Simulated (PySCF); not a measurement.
## NMR shielding calculation, with input and output: C3H8O2

C3H8O2, computed with GIAO BLYP/pcSseg-1 NMR shielding, non-relativistic, gas phase (PySCF 2.14.0).

The geometry comes from this level: PBE0-D3(BJ)/def2-SVP. Figures and captions count atoms from 1; the log counts them from 0 in places.

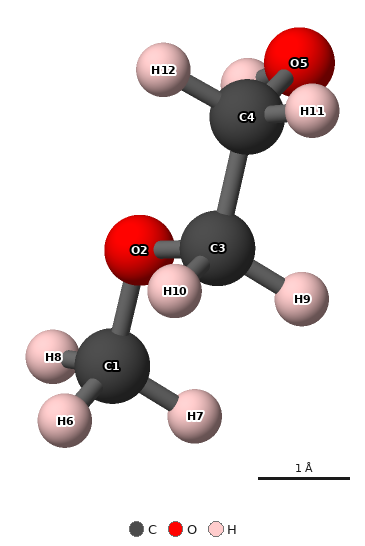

Figure 1. The structure (ball-and-stick view, seen at an oblique angle; atoms are numbered from 1 in the order of the input).

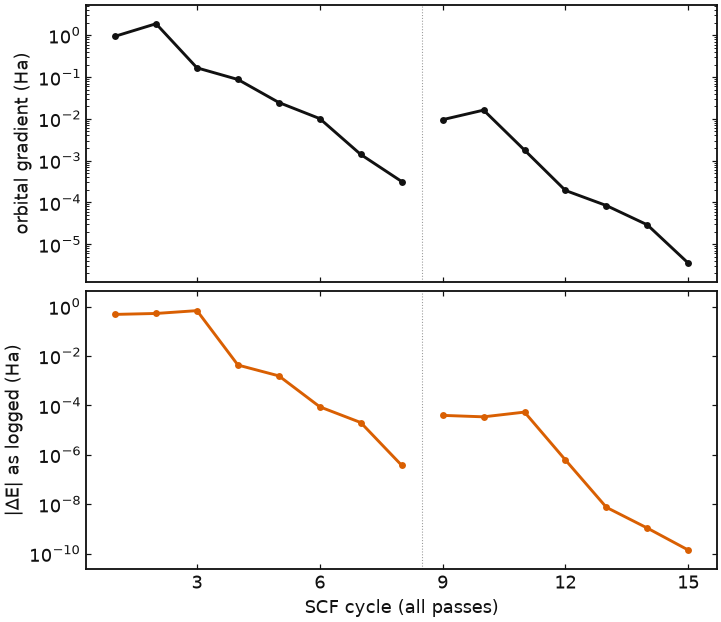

Figure 2. Convergence of the self-consistent field: orbital gradient and size of the energy change against the SCF cycle. The dotted line marks the change from a coarse to the final integration grid. The first 8 cycles use a coarse grid, the final grid takes over at cycle 9, and the field converges after 15 cycles in all.

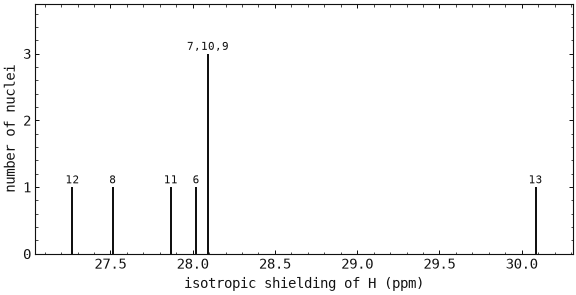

Figure 3. Isotropic shieldings of the hydrogen nuclei in this fixed geometry, labelled by atom number; shielding grows to the right, so chemical shift grows to the left. The least shielded is H12 (27.3 ppm), the most shielded H13 (30.1 ppm).

The input and output of the run follow.

### The input
```
{"job": {"xc": "BLYP", "basis": "pcSseg-1", "kind": "nmr", "pop": false}, "charge": 0, "multiplicity": 1}
C      1.830920     0.627683     0.066738
O      0.534660     0.607404    -0.442655
C     -0.092555    -0.643882    -0.365597
C     -1.520007    -0.445251    -0.822483
O     -2.165822     0.515363    -0.041058
H      2.504315    -0.052165    -0.491537
H      1.860311     0.333444     1.134698
H      2.216266     1.652894    -0.025640
H     -0.081112    -1.015031     0.679917
H      0.426381    -1.394088    -0.997400
H     -2.073480    -1.393439    -0.731454
H     -1.512414    -0.168785    -1.897167
H     -1.554061     1.261931     0.002973
```

The first line tells a small driver script what to run in PySCF; the rest is the geometry in Å.

Launch command:
```bash
OMP_NUM_THREADS=1 python <driver script> task.json out
```

### Log
```
coarse grid: 10392 points
cycle   1  E = -269.1947006924  dE =  4.833e-01  |g| = 9.496e-01  |ddm| = 2.963e+00
cycle   2  E = -268.6669113688  dE =  5.278e-01  |g| = 1.895e+00  |ddm| = 3.045e+00
cycle   3  E = -269.3533773595  dE = -6.865e-01  |g| = 1.665e-01  |ddm| = 2.502e+00
cycle   4  E = -269.3576867834  dE = -4.309e-03  |g| = 8.764e-02  |ddm| = 1.712e-01
cycle   5  E = -269.3592580616  dE = -1.571e-03  |g| = 2.462e-02  |ddm| = 7.453e-02
cycle   6  E = -269.3593457770  dE = -8.772e-05  |g| = 1.013e-02  |ddm| = 2.264e-02
cycle   7  E = -269.3593660450  dE = -2.027e-05  |g| = 1.404e-03  |ddm| = 9.055e-03
cycle   8  E = -269.3593664208  dE = -3.757e-07  |g| = 3.163e-04  |ddm| = 1.352e-03
final grid: 99016 points
cycle   9  E = -269.4334067091  dE = -3.960e-05  |g| = 9.562e-03  |ddm| = 2.331e-02
cycle  10  E = -269.4333721612  dE =  3.455e-05  |g| = 1.619e-02  |ddm| = 1.602e-02
cycle  11  E = -269.4334258282  dE = -5.367e-05  |g| = 1.786e-03  |ddm| = 1.014e-02
cycle  12  E = -269.4334264451  dE = -6.169e-07  |g| = 1.929e-04  |ddm| = 1.658e-03
cycle  13  E = -269.4334264526  dE = -7.507e-09  |g| = 8.401e-05  |ddm| = 2.277e-04
cycle  14  E = -269.4334264537  dE = -1.084e-09  |g| = 2.899e-05  |ddm| = 7.739e-05
cycle  15  E = -269.4334264539  dE = -1.399e-10  |g| = 3.508e-06  |ddm| = 2.202e-05
converged SCF energy = -269.4334264539

GIAO shielding tensors (ppm)
atom      isotropic    diamagn.    paramagn.     s11        s22        s33       span
  0 C      112.800     242.526    -129.725     79.285     85.105    174.011     94.727
  1 O      297.700     398.695    -100.995    272.536    280.383    340.182     67.646
  2 C       94.932     247.486    -152.554     70.772     79.333    134.691     63.919
  3 C      107.766     243.504    -135.739     87.529     94.229    141.538     54.009
  4 O      294.367     390.720     -96.353    265.831    306.009    311.261     45.430
  5 H       28.021      28.712      -0.691     24.400     25.822     33.842      9.442
  6 H       28.079      29.657      -1.579     24.461     26.069     33.707      9.246
  7 H       27.514      28.560      -1.046     23.950     25.226     33.367      9.417
  8 H       28.111      31.904      -3.793     24.844     26.550     32.938      8.093
  9 H       28.090      30.872      -2.782     25.337     26.865     32.068      6.731
 10 H       27.867      28.179      -0.312     24.287     27.071     32.243      7.956
 11 H       27.269      28.934      -1.665     22.917     26.305     32.586      9.668
 12 H       30.084      33.944      -3.860     19.650     30.558     40.045     20.394
```

### Results in brief

```tsv
quantity	value
outcome	converged
total energy	−269.433426 hartree
HOMO	−5.85 eV
LUMO	0.61 eV
dipole moment	2.33 D
isotropic shielding, C	94.9 to 112.8 ppm
isotropic shielding, O	294.4 to 297.7 ppm
isotropic shielding, H	27.3 to 30.1 ppm
hardware	1 CPU thread, shared host
wall time	13 s
peak memory	0.62 GiB
```

Hardware used: one thread of Arm Neoverse V1. The machine was shared with other jobs.
